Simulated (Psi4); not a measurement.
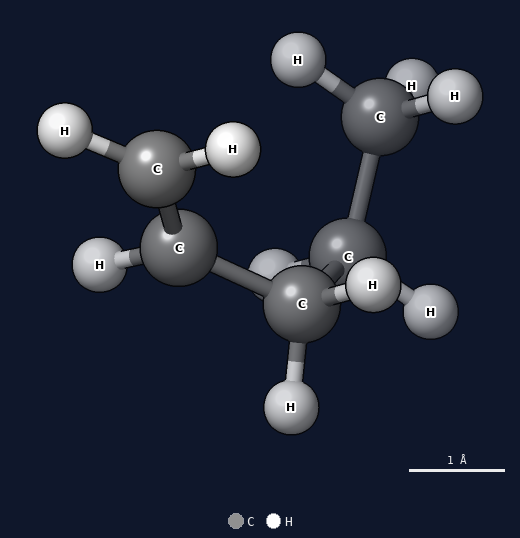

**Figure 1.** The structure (ball-and-stick view, seen at a tilt). Bond lengths as drawn: C–C 1.49 to 1.53 Å and C–H 1.08 to 1.10 Å.

# Single-point calculation of C₅H₁₀ (part 1 of 2)

System: C₅H₁₀, SMILES C=CCCC.
Method: OMP2/6-31G*, RHF (Psi4 1.11).

A bond length was changed on purpose from its optimised value.

**Output**
```
Psi4 1.11 release

   => Loading Basis Set <=

    Name: 6-31G*
    Role: ORBITAL
    Keyword: BASIS

         ---------------------------------------------------------
                                   SCF
                              RHF Reference
                        1 Threads,   1525 MiB Core
         ---------------------------------------------------------

  ==> Geometry <==

    Molecular point group: c1
    Full point group: C1

    Geometry (in Angstrom), charge = 0, multiplicity = 1:

       Center              X                  Y                   Z               Mass
    ------------   -----------------  -----------------  -----------------  -----------------
         C           -0.527737404642     1.606668433721     1.519827295578    12.000000000000
         C           -0.114768404642     0.174445433721     1.200469295578    12.000000000000
         C            0.925231595358    -0.226154566279     0.208469295578    12.000000000000
         C            0.374731595358    -1.111554566279    -0.910330704422    12.000000000000
         C           -0.624768404642    -0.396154566279    -1.802030704422    12.000000000000
         H           -1.294237404642     1.828368433721     2.253427295578     1.007825032230
         H           -0.061537404642     2.452568433721     1.023327295578     1.007825032230
         H           -0.613268404642    -0.644054566279     1.719569295578     1.007825032230
         H            1.720331595358    -0.773454566279     0.729169295578     1.007825032230
         H            1.386731595358     0.669545433721    -0.221430704422     1.007825032230
         H            1.211831595358    -1.477854566279    -1.513030704422     1.007825032230
         H           -0.092568404642    -1.998454566279    -0.467030704422     1.007825032230
         H           -0.165768404642     0.470745433721    -2.286230704422     1.007825032230
         H           -1.480268404642    -0.033954566279    -1.227230704422     1.007825032230
         H           -1.000468404642    -1.056054566279    -2.587230704422     1.007825032230

  Running in c1 symmetry.

  Rotational constants: A =      0.29239  B =      0.09633  C =      0.08189 [cm^-1]
  Rotational constants: A =   8765.72739  B =   2887.95802  C =   2454.97528 [MHz]
  Nuclear repulsion =  170.407540140234090

  Charge       = 0
  Multiplicity = 1
  Electrons    = 40
  Nalpha       = 20
  Nbeta        = 20

  ==> Algorithm <==

  SCF Algorithm Type is PK.
  DIIS enabled.
  MOM disabled.
  Fractional occupation disabled.
  Guess Type is SAD.
  Energy threshold   = 1.00e-09
  Density threshold  = 1.00e-08
  Integral threshold = 1.00e-12

  ==> Primary Basis <==

  Basis Set: 6-31G*
    Blend: 6-31G*
    Number of shells: 50
    Number of basis functions: 90
    Number of Cartesian functions: 95
    Spherical Harmonics?: true
    Max angular momentum: 2

  ==> Integral Setup <==

  Using in-core PK algorithm.
   Calculation information:
      Number of atoms:                  15
      Number of AO shells:              50
      Number of primitives:            115
      Number of atomic orbitals:        95
      Number of basis functions:        90

      Integral cutoff                 1.00e-12
      Number of threads:                 1

  Performing in-core PK
  Using 16773120 doubles for integral storage.
  We computed 748103 shell quartets total.
  Whereas there are 813450 unique shell quartets.

  ==> DiskJK: Disk-Based J/K Matrices <==

    J tasked:                  Yes
    K tasked:                  Yes
    wK tasked:                  No
    Memory [MiB]:             1144
    Schwarz Cutoff:          1E-12

  Minimum eigenvalue in the overlap matrix is 5.2653481131E-03.
  Reciprocal condition number of the overlap matrix is 9.6896475420E-04.
    Using symmetric orthogonalization.

  ==> Pre-Iterations <==

  SCF Guess: Superposition of Atomic Densities via on-the-fly atomic UHF (no occupation information).

   -------------------------
    Irrep   Nso     Nmo
   -------------------------
     A         90      90
   -------------------------
    Total      90      90
   -------------------------

  ==> Iterations <==

                        Total Energy        Delta E     RMS |[F,P]|

   @RHF iter SAD:  -193.85465971947576   -1.93855e+02   0.00000e+00
   @RHF iter   1:  -194.98874272904689   -1.13408e+00   4.33790e-03 DIIS/ADIIS
   @RHF iter   2:  -195.08502486438331   -9.62821e-02   1.74261e-03 DIIS/ADIIS
   @RHF iter   3:  -195.09827717004626   -1.32523e-02   4.09203e-04 DIIS/ADIIS
   @RHF iter   4:  -195.09956704992283   -1.28988e-03   9.43873e-05 DIIS
   @RHF iter   5:  -195.09961522127034   -4.81713e-05   3.55775e-05 DIIS
   @RHF iter   6:  -195.09962200262297   -6.78135e-06   8.29343e-06 DIIS
   @RHF iter   7:  -195.09962259566205   -5.93039e-07   3.36605e-06 DIIS
   @RHF iter   8:  -195.09962270785087   -1.12189e-07   1.42884e-06 DIIS
   @RHF iter   9:  -195.09962273942196   -3.15711e-08   5.03621e-07 DIIS
   @RHF iter  10:  -195.09962274327532   -3.85336e-09   1.14931e-07 DIIS
   @RHF iter  11:  -195.09962274342138   -1.46059e-10   2.93893e-08 DIIS
   @RHF iter  12:  -195.09962274343113   -9.74865e-12   7.79084e-09 DIIS
  Energy and wave function converged.

  ==> Post-Iterations <==

    Orbital Energies [Eh]
    ---------------------

    Doubly Occupied:

       1A    -11.257937     2A    -11.242224     3A    -11.223302
       4A    -11.218889     5A    -11.204423     6A     -1.081053
       7A     -0.989473     8A     -0.911931     9A     -0.817682
      10A     -0.756533    11A     -0.621008    12A     -0.616993
      13A     -0.596413    14A     -0.555673    15A     -0.531782
      16A     -0.506574    17A     -0.485887    18A     -0.469702
      19A     -0.468794    20A     -0.314838

    Virtual:

      21A      0.143436    22A      0.242539    23A      0.269461
      24A      0.276243    25A      0.294750    26A      0.305842
      27A      0.324858    28A      0.327795    29A      0.339695
      30A      0.347490    31A      0.351150    32A      0.401211
      33A      0.423455    34A      0.477596    35A      0.510799
      36A      0.693255    37A      0.715096    38A      0.727736
      39A      0.744518    40A      0.757124    41A      0.830200
      42A      0.845139    43A      0.866712    44A      0.891311
      45A      0.924629    46A      0.950865    47A      0.981455
      48A      1.051785    49A      1.079995    50A      1.124027
      51A      1.143873    52A      1.151785    53A      1.158967
      54A      1.190332    55A      1.208361    56A      1.210179
      57A      1.223919    58A      1.245920    59A      1.256702
      60A      1.265616    61A      1.301741    62A      1.400344
      63A      1.495945    64A      1.642237    65A      1.740338
      66A      1.753711    67A      1.846928    68A      1.886164
      69A      1.963030    70A      2.032029    71A      2.052932
      72A      2.156572    73A      2.215857    74A      2.248953
      75A      2.291489    76A      2.332743    77A      2.355074
      78A      2.417698    79A      2.441930    80A      2.513227
      81A      2.580549    82A      2.626918    83A      2.663029
      84A      2.722760    85A      2.783512    86A      2.809293
      87A      2.934041    88A      3.026027    89A      3.042260
      90A      3.137119

    Final Occupation by Irrep:
              A
    DOCC [    20 ]
    NA   [    20 ]
    NB   [    20 ]

  @RHF Final Energy:  -195.09962274343113

   => Energetics <=

    Nuclear Repulsion Energy =            170.4075401402340901
    One-Electron Energy =                -599.2720999698969990
    Two-Electron Energy =                 233.7649370862317539
    Total Energy =                       -195.0996227434311265

Computation Completed

Properties will be evaluated at   0.000000,   0.000000,   0.000000 [a0]

Properties computed using the SCF density matrix

 Multipole Moments:

 ------------------------------------------------------------------------------------
     Multipole            Electronic (a.u.)      Nuclear  (a.u.)        Total (a.u.)
 ------------------------------------------------------------------------------------

 L = 1.  Multiply by 2.5417464519 to convert [e a0] to [Debye]
 Dipole X            :          0.4406667           -0.3648838            0.0757829
 Dipole Y            :          0.3842145           -0.5274200           -0.1432055
 Dipole Z            :          2.3503171           -2.4155692           -0.0652521
 Magnitude           :                                                    0.1746674

 ------------------------------------------------------------------------------------

	total time  =          3 seconds =       0.05 minutes
  Constructing Basis Sets for DFOCC...

   => Loading Basis Set <=

    Name: (6-31G* AUX)
    Role: JKFIT
    Keyword: DF_BASIS_SCF

   => Loading Basis Set <=

    Name: (6-31G* AUX)
    Role: RIFIT
    Keyword: DF_BASIS_CC

  Module DFOCC Options:
  ----------------------------------------------------------------------------
  ACTIVE                        => (empty)
  BASIS_RELATIVISTIC            => (empty)
  BENCH                         => (empty)
  CC_DIIS_MAX_VECS              => (empty)
  CC_DIIS_MIN_VECS              => (empty)
  CC_LAMBDA                     => (empty)
  CC_MAXITER                    => (empty)
  CC_TYPE                       => (empty)
  CHOLESKY                      => FALSE           !
  CHOLESKY_TOLERANCE            => (empty)
  CI_TYPE                       => (empty)
  COMPUT_S2                     => (empty)
  CUBEPROP_BASIS_FUNCTIONS      => (empty)
  CUBEPROP_FILEPATH             => (empty)
  CUBEPROP_ISOCONTOUR_THRESHOLD => (empty)
  CUBEPROP_ORBITALS             => (empty)
  CUBEPROP_TASKS                => (empty)
  CUBIC_BASIS_TOLERANCE         => (empty)
  CUBIC_BLOCK_MAX_POINTS        => (empty)
  CUBIC_GRID_OVERAGE            => (empty)
  CUBIC_GRID_SPACING            => (empty)
  CUTOFF                        => (empty)
  DDX                           => (empty)
  DEBUG                         => (empty)
  DERTYPE                       => (empty)
  DF_BASIS_CC                   => (empty)
  DIE_IF_NOT_CONVERGED          => (empty)
  DKH_ORDER                     => (empty)
  DOCC                          => (empty)
  DO_DIIS                       => (empty)
  DO_LEVEL_SHIFT                => (empty)
  DO_SCS                        => FALSE           !
  DO_SOS                        => FALSE           !
  E3_SCALE                      => (empty)
  EKT_IP                        => (empty)
  EXTERNAL_POTENTIAL_SYMMETRY   => (empty)
  E_CONVERGENCE                 => 1e-09           !
  FREEZE_CORE                   => (empty)
  FREEZE_CORE_POLICY            => (empty)
  FROZEN_DOCC                   => (empty)
  FROZEN_UOCC                   => (empty)
  HESS_TYPE                     => (empty)
  INTEGRAL_CUTOFF               => (empty)
  INTEGRAL_PACKAGE              => (empty)
  LEVEL_SHIFT                   => (empty)
  LINEQ_SOLVER                  => (empty)
  LITERAL_CFOUR                 => (empty)
  LS_THC_BASIS_TOLERANCE        => (empty)
  LS_THC_DF                     => (empty)
  LS_THC_PRUNING_SCHEME         => (empty)
  LS_THC_RADIAL_POINTS          => (empty)
  LS_THC_SPHERICAL_POINTS       => (empty)
  LS_THC_S_EPSILON              => (empty)
  LS_THC_WEIGHTS_TOLERANCE      => (empty)
  MAT_NUM_COLUMN_PRINT          => (empty)
```

Run time: the Psi4 run behind this (15 atoms in its input) took 24 s of wall time on one thread of Intel Xeon Platinum 8259CL (Skylake/Cascade Lake). The host was shared with other jobs, which can slow a run.
